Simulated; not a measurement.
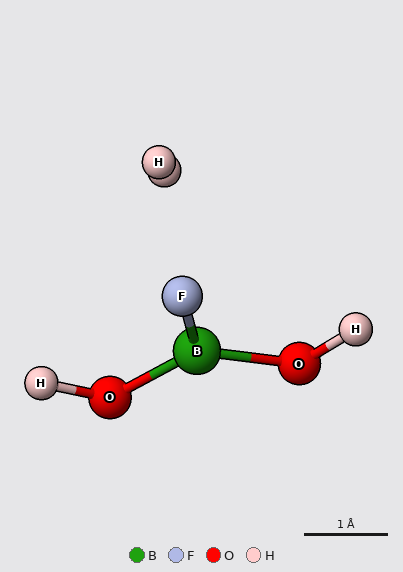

This is the input geometry for a relaxation of BH4O2F. Style: ball-and-stick. Shown face on.

The run was meant to prepare an end point of a later path (reaction) calculation, from a guessed geometry; whether the relaxed structure still is that end point isn't judged here.

The calculation used RKS B3LYP/cc-pVDZ.

Input file:
```yaml
crystal:
  periodic: [false, false, false]
  atoms:
    - { symbol: B, position_ang: [-0.031367, -0.42332, -0.153672] }
    - { symbol: F, position_ang: [0.040006, -0.671761, 1.164471] }
    - { symbol: O, position_ang: [1.094863, -0.35954, -0.906754] }
    - { symbol: H, position_ang: [1.896535, -0.502715, -0.387657] }
    - { symbol: O, position_ang: [-1.235144, -0.276568, -0.764034] }
    - { symbol: H, position_ang: [-1.964176, -0.338496, -0.134034] }
    - { symbol: H, position_ang: [0.048183, 1.842147, 0.631905] }
    - { symbol: H, position_ang: [0.0606, 1.457153, 1.237574] }
basis:
  gaussian: { orbitals: cc-pVDZ }
hamiltonian:
  xc: b3lyp
relax:
  f_tol: 0.03
  max_steps: 50
output:
  orbitals: {}
```

Command:
```bash
dft run input.yaml --threads 1 --pin off --max-ram 2048MiB --backend cpu --events-out ev --progress --plain --runs-dir out
```

**Predict the outcome.**

The energy falls by 4.40 kcal/mol in 21 accepted moves (26 points after the start). The largest force component goes from 1.5 to 0.0028 eV/Å. The line search rejected the trial steps at points 2, 10, 13, 19, 22 of the run, counted from 0. The forces were under the threshold at step 14 (counted from 0), but the run went on from there. The largest move after the best rigid fit is that of H7, 1.58 Å. Largest moves by element: H 1.58 Å, O 0.70 Å, F 0.60 Å, B 0.40 Å. Some distances before and after: H7–H8 0.718 → 0.762 Å, B1–F2 1.343 → 1.362 Å. The run took 66 s on 1 thread of Arm Neoverse V1, with other jobs on the host, peak memory 0.13 GiB.

Step by step:

```tsv
step	E − E(0), kcal/mol	largest force component, eV/Å	note
0	0.00	1.4567	
1	-2.97	0.3226	
2	-2.13	1.2581	rejected
3	-3.40	0.2471	
4	-3.61	0.1683	
5	-3.83	0.0352	
6	-3.93	0.0906	
7	-3.96	0.2763	
8	-4.03	0.1387	
9	-4.10	0.1347	
10	-4.08	0.4289	rejected
11	-4.16	0.0783	
12	-4.21	0.0331	
13	-4.15	0.5614	rejected
14	-4.26	0.0111	
15	-4.28	0.1523	
16	-4.31	0.1798	
17	-4.33	0.1920	
18	-4.36	0.1147	
19	-4.13	0.5992	rejected
20	-4.38	0.0305	
21	-4.39	0.0330	
22	-4.37	0.2305	rejected
23	-4.40	0.0491	
24	-4.40	0.0854	
25	-4.40	0.0387	
26	-4.40	0.0028
```

Final geometry:

```xyz
8

B    -0.0511   -0.7095   -0.4284
F     0.0445   -0.1833    0.8241
O     1.0702   -1.0201   -1.1255
H     1.8719   -0.8199   -0.6245
O    -1.2681   -0.9274   -0.9862
H    -1.9865   -0.6668   -0.3948
H     0.1208    2.8950    1.8097
H     0.1078    2.1590    1.6134
```

The end point in the same view:

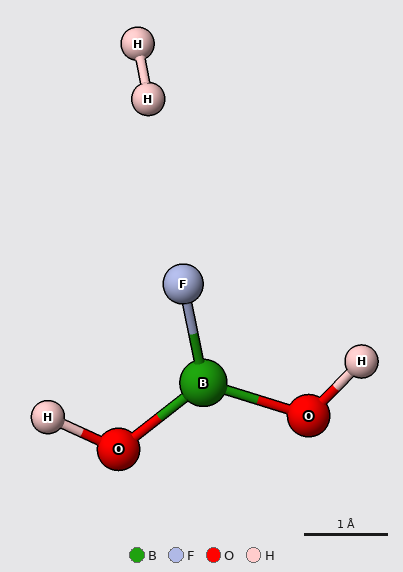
